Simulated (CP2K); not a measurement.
# C2H3FSi (SMILES F[SiH]1C=C1) at B97-D-D3(BJ)/STO-3G (ngrids 5)

What is the vertical singlet–triplet gap of C2H3FSi at B97-D-D3(BJ)/STO-3G (ngrids 5)? 

The results are computed with CP2K 2026.2.

4 further runs of the same task are left out: 3 that didn't finish, 1 set aside as unsound or not needed.

## 1. The structure to begin with

C2H3FSi has 7 atoms, charge 0, and is taken as a singlet. SMILES: `F[SiH]1C=C1`. The coordinates come from a GFN2-xTB relaxation.

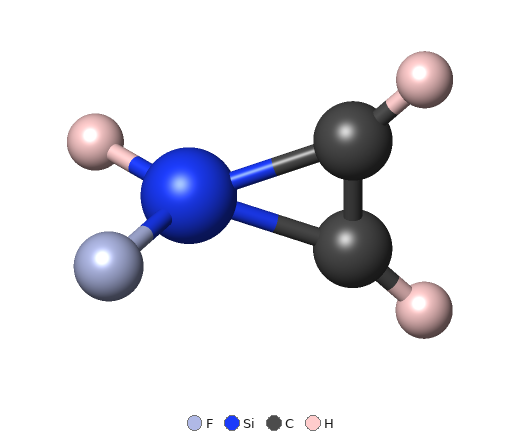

Viewed from a chosen angle; fluorine light blue, silicon blue, carbon dark grey, hydrogen pink.

## 2. Energy and gradient at B97-D-D3(BJ)/STO-3G (ngrids 5)

File gas.inp:

```
&FORCE_EVAL
  METHOD Quickstep
  &DFT
    BASIS_SET_FILE_NAME ./sto_3g.basis
    POTENTIAL_FILE_NAME POTENTIAL
    &QS
      METHOD GAPW
      EPS_DEFAULT 1.0E-10
    &END QS
    # real-space grids
    &MGRID
      CUTOFF 320
      REL_CUTOFF 60
      NGRIDS 5
    &END MGRID
    &POISSON
      PERIODIC NONE
      POISSON_SOLVER MULTIPOLE
    &END POISSON
    # SCF settings
    &SCF
      SCF_GUESS ATOMIC
      EPS_SCF 5.0E-07
      MAX_SCF 40
      &OT
        MINIMIZER CG
        PRECONDITIONER FULL_ALL
      &END OT
      &OUTER_SCF
        EPS_SCF 5.0E-07
        MAX_SCF 10
      &END OUTER_SCF
    &END SCF
    # functional
    &XC
      &XC_FUNCTIONAL
        &GGA_XC_B97_D
        &END GGA_XC_B97_D
      &END XC_FUNCTIONAL
      &VDW_POTENTIAL
        POTENTIAL_TYPE PAIR_POTENTIAL
        &PAIR_POTENTIAL
          TYPE DFTD3(BJ)
          PARAMETER_FILE_NAME dftd3.dat
          REFERENCE_FUNCTIONAL B97-D
          R_CUTOFF 15
        &END PAIR_POTENTIAL
      &END VDW_POTENTIAL
    &END XC
    # extra output
    &PRINT
      &MOMENTS
        PERIODIC F
        REFERENCE COM
        MAX_MOMENT 1
      &END MOMENTS
      &MO_CUBES
        NLUMO 5
        NHOMO -1
        WRITE_CUBE F
      &END MO_CUBES
      &HIRSHFELD OFF
      &END HIRSHFELD
    &END PRINT
  &END DFT
  &SUBSYS
    &CELL
      ABC 10.8 9.7 10.2
      PERIODIC NONE
    &END CELL
    &COORD
      F     -1.851400    -1.245400     0.023140
      Si    -0.768850    -0.175040    -0.512530
      C      0.340260     0.696910     0.687850
      C      0.992910    -0.288910     0.045280
      H     -1.292010     0.292480    -1.765080
      H      0.590740     1.416210     1.447860
      H      1.988350    -0.696260     0.073470
    &END COORD
    &TOPOLOGY
      &CENTER_COORDINATES
      &END CENTER_COORDINATES
    &END TOPOLOGY
    &KIND F
      BASIS_SET STO-3G
      POTENTIAL ALL
    &END KIND
    &KIND Si
      BASIS_SET STO-3G
      POTENTIAL ALL
    &END KIND
    &KIND C
      BASIS_SET STO-3G
      POTENTIAL ALL
    &END KIND
    &KIND H
      BASIS_SET STO-3G
      POTENTIAL ALL
    &END KIND
  &END SUBSYS
  &PRINT
    &FORCES ON
    &END FORCES
  &END PRINT
&END FORCE_EVAL
&GLOBAL
  PROJECT_NAME gas
  RUN_TYPE ENERGY_FORCE
  PRINT_LEVEL MEDIUM
&END GLOBAL
```

The run is started by

```
OMP_NUM_THREADS=1 cp2k.psmp gas.inp > gas.out
```

Log:

```text
CP2K| version string:                                       CP2K version 2026.2
[...]
 GLOBAL| Method name                                                        CP2K
[...]
 GLOBAL| Run type                                                   ENERGY_FORCE
[...]
 DFT| Spin restricted Kohn-Sham (RKS) calculation                            RKS
 DFT| Multiplicity                                                             1
[...]
 DFT| Charge                                                                   0
[...]
 FUNCTIONAL| GGA_XC_B97_D:
[...]
 QS| Method:                                                                GAPW
[...]
 QS| Density cutoff [a.u.]:                                                160.0
[...]
 QS| Relative density cutoff [a.u.]:                                        30.0
[...]
                             - Atoms:                                          7
[...]
                             - Spherical basis functions:                     27
[...]
 Number of electrons:                                                         38
[...]
     1 OT CG       0.15E+00    0.8     0.78297980      -428.5380883323 -4.29E+02
[...]
     7 OT CG       0.76E-01    1.0     0.00000024      -461.4649263081 -1.47E-11
  *** SCF run converged in     7 steps ***
[...]
  Overlap energy of the core charge distribution:               0.00000626407705
  Self energy of the core charge distribution:               -292.68071204423637
  Core Hamiltonian energy:                                   -172.88930746478960
  Hartree energy:                                              72.81661988184776
  Exchange-correlation energy:                                -12.48135679152760
  Dispersion energy:                                           -0.01253506074674
[...]
                     Mulliken Population Analysis
 #  Atom  Element  Kind  Atomic population                           Net charge
       1     F        1          9.222217                             -0.222217
       2     Si       2         13.270159                              0.729841
       3     C        3          6.258507                             -0.258507
       4     C        3          6.258972                             -0.258972
       5     H        4          1.121321                             -0.121321
       6     H        4          0.934314                              0.065686
       7     H        4          0.934511                              0.065489
 # Total charge                             38.000000                  0.000000
[...]
  Dipole moment [Debye]
    X= -0.1739951E+00 Y=  0.2609347E+00 Z= -0.5681950E+00  Total=      0.6490045
[...]
 HOMO - LUMO gap [eV] :    5.485771
[...]
 ENERGY| Total FORCE_EVAL ( QS ) energy [hartree]           -461.464926308153167
 FORCES| Atomic forces [hartree/bohr]
 FORCES|   Atom     x               y               z               |f|
 FORCES|      1 -1.41042863E-02 -1.62654383E-02  1.08497344E-02   2.41083411E-02
 FORCES|      2  4.06547551E-02  1.19619045E-02  2.31547220E-02   4.82911733E-02
 FORCES|      3 -2.36433282E-02 -1.38329816E-02 -2.51369411E-02   3.71782753E-02
 FORCES|      4 -3.43731471E-02  2.17530232E-03 -1.44981852E-02   3.73690053E-02
 FORCES|      5  3.72836265E-03  9.67818770E-03 -1.11653113E-02   1.52391660E-02
 FORCES|      6  5.54050701E-03  1.56988498E-02  1.63283135E-02   2.33187677E-02
 FORCES|      7  2.17261793E-02 -8.61539378E-03  4.21805456E-04   2.33758379E-02
 FORCES| Sum    -4.70957559E-04  8.00430671E-04 -4.58621321E-05
 FORCES| Total atomic force                                       9.29835264E-04
[...]
```

Run time: 65 s. Hardware: 1 thread of Arm Neoverse V1, shared host; peak memory 0.73 GiB.

## 3. The triplet

File mol.inp:

```
&FORCE_EVAL
  METHOD QS
  &DFT
    BASIS_SET_FILE_NAME ./sto_3g.basis
    POTENTIAL_FILE_NAME POTENTIAL
    CHARGE 0
    MULTIPLICITY 3
    LSD T
    &QS
      METHOD GAPW
      EPS_DEFAULT 1.0E-10
    &END QS
    &MGRID
      CUTOFF 320
      REL_CUTOFF 60
      NGRIDS 5
    &END MGRID
    &POISSON
      PERIODIC NONE
      POISSON_SOLVER MULTIPOLE
    &END POISSON
    &SCF
      SCF_GUESS ATOMIC
      EPS_SCF 5.0E-07
      MAX_SCF 40
      &OT ON
        MINIMIZER DIIS
        PRECONDITIONER FULL_ALL
      &END OT
      &OUTER_SCF
        EPS_SCF 5.0E-07
        MAX_SCF 10
      &END OUTER_SCF
    &END SCF
    &XC
      &XC_FUNCTIONAL
        &GGA_XC_B97_D
        &END GGA_XC_B97_D
      &END XC_FUNCTIONAL
      &VDW_POTENTIAL
        POTENTIAL_TYPE PAIR_POTENTIAL
        &PAIR_POTENTIAL
          TYPE DFTD3(BJ)
          PARAMETER_FILE_NAME dftd3.dat
          REFERENCE_FUNCTIONAL B97-D
          R_CUTOFF 15
        &END PAIR_POTENTIAL
      &END VDW_POTENTIAL
    &END XC
    &PRINT
      &MOMENTS
        PERIODIC F
        REFERENCE COM
        MAX_MOMENT 1
      &END MOMENTS
      &MO_CUBES
        NLUMO 3
        NHOMO -1
        WRITE_CUBE F
      &END MO_CUBES
      &HIRSHFELD OFF
      &END HIRSHFELD
    &END PRINT
  &END DFT
  &SUBSYS
    &CELL
      ABC [angstrom] 10.8 9.7 10.2
      PERIODIC NONE
    &END CELL
    &COORD
      F     -1.851400    -1.245400     0.023140
      Si    -0.768850    -0.175040    -0.512530
      C      0.340260     0.696910     0.687850
      C      0.992910    -0.288910     0.045280
      H     -1.292010     0.292480    -1.765080
      H      0.590740     1.416210     1.447860
      H      1.988350    -0.696260     0.073470
    &END COORD
    &TOPOLOGY
      &CENTER_COORDINATES
      &END CENTER_COORDINATES
    &END TOPOLOGY
    &KIND F
      BASIS_SET STO-3G
      POTENTIAL ALL
    &END KIND
    &KIND Si
      BASIS_SET STO-3G
      POTENTIAL ALL
    &END KIND
    &KIND C
      BASIS_SET STO-3G
      POTENTIAL ALL
    &END KIND
    &KIND H
      BASIS_SET STO-3G
      POTENTIAL ALL
    &END KIND
  &END SUBSYS
  &PRINT
    &FORCES ON
    &END FORCES
  &END PRINT
&END FORCE_EVAL

&GLOBAL
  PROJECT_NAME mol
  RUN_TYPE ENERGY_FORCE
  PRINT_LEVEL MEDIUM
&END GLOBAL
```

The run is started by

```
OMP_NUM_THREADS=1 cp2k.psmp -i mol.inp > mol.out 2>&1
```

Log:

```text
CP2K| version string:                                       CP2K version 2026.2
[...]
 GLOBAL| Method name                                                        CP2K
[...]
 GLOBAL| Run type                                                   ENERGY_FORCE
[...]
 DFT| Spin unrestricted (spin-polarized) Kohn-Sham calculation               UKS
 DFT| Multiplicity                                                             3
[...]
 DFT| Charge                                                                   0
[...]
 FUNCTIONAL| GGA_XC_B97_D:
[...]
 QS| Method:                                                                GAPW
[...]
 QS| Density cutoff [a.u.]:                                                160.0
[...]
 QS| Relative density cutoff [a.u.]:                                        30.0
[...]
                             - Atoms:                                          7
[...]
                             - Spherical basis functions:                     27
[...]
 Number of electrons:                                                         20
[...]
     1 OT DIIS     0.15E+00    1.6     0.35101454      -435.6963435082 -4.36E+02
[...]
    23 OT DIIS     0.15E+00    1.7     0.00000042      -461.2652239537 -1.04E-09
  *** SCF run converged in    23 steps ***
[...]
  Overlap energy of the core charge distribution:               0.00000626407705
  Self energy of the core charge distribution:               -292.68071204423637
  Core Hamiltonian energy:                                   -172.51617420188867
  Hartree energy:                                              72.66538271354560
  Exchange-correlation energy:                                -12.56446247966457
  Dispersion energy:                                           -0.01253506074674
[...]
                     Mulliken Population Analysis
 #  Atom  Element  Kind  Atomic population (alpha,beta) Net charge  Spin moment
       1     F        1         4.639708     4.552245    -0.191953     0.087463
       2     Si       2         6.587931     6.712129     0.699940    -0.124198
       3     C        3         3.653833     2.601012    -0.254845     1.052821
       4     C        3         3.655110     2.600084    -0.255194     1.055025
       5     H        4         0.563104     0.547047    -0.110151     0.016057
       6     H        4         0.450171     0.493411     0.056418    -0.043240
       7     H        4         0.450144     0.494072     0.055784    -0.043928
 # Total charge and spin       20.000000    18.000000     0.000000     2.000000
[...]
  Dipole moment [Debye]
    X= -0.7961853E+00 Y=  0.6867658E-02 Z= -0.7650087E+00  Total=      1.1041723
[...]
 HOMO - LUMO gap [eV] :    0.371495
[...]
 ENERGY| Total FORCE_EVAL ( QS ) energy [hartree]           -461.265223953780776
 FORCES| Atomic forces [hartree/bohr]
 FORCES|   Atom     x               y               z               |f|
 FORCES|      1 -2.05820153E-02 -1.71868241E-02  1.69463616E-02   3.17204263E-02
 FORCES|      2  3.34050428E-02  1.42110378E-02  1.12965942E-02   3.80192520E-02
 FORCES|      3 -1.11439472E-01  1.55141909E-01  7.93135216E-02   2.06829405E-01
 FORCES|      4  8.20623874E-02 -1.60331506E-01 -1.01019697E-01   2.06507643E-01
 FORCES|      5  5.23633919E-03  6.27137190E-03 -1.38700010E-02   1.60973999E-02
 FORCES|      6 -4.78648467E-03  6.43200681E-03  1.75507084E-02   1.92952977E-02
 FORCES|      7  1.56341391E-02 -3.87542919E-03 -1.02848157E-02   1.91108004E-02
 FORCES| Sum    -4.70063585E-04  6.62566326E-04 -6.73279415E-05
 FORCES| Total atomic force                                       8.15160697E-04
[...]
```

Wall time 1.9 min (1 thread of Arm Neoverse V1, shared host); peak memory 0.91 GiB.

## 4. Outcome

At B97-D-D3(BJ)/STO-3G (ngrids 5):

```
                                        quantity          value
                           singlet: total energy  -461.46493 Eh
                          singlet: dipole moment         0.65 D
                            singlet: HOMO energy       -2.88 eV
                            singlet: LUMO energy        2.61 eV
                          singlet: HOMO–LUMO gap        5.49 eV
                      singlet: dispersion energy  -32.91 kJ/mol
               singlet: largest force on an atom     2.483 eV/Å
                           triplet: total energy  -461.26522 Eh
                          triplet: dipole moment         1.10 D
                      triplet: dispersion energy  -32.91 kJ/mol
                                   triplet: ⟨S²⟩          2.014
               triplet: largest force on an atom    10.636 eV/Å
vertical energy of the triplet above the singlet       5.434 eV
```

At this shape the triplet lies 5.43 eV (524 kJ/mol) above the singlet. The largest force (singlet) is 2.48 eV/Å: the shape isn't a stationary point for this species at this level. In a minimal basis such a difference can be off by several eV, whatever the method.
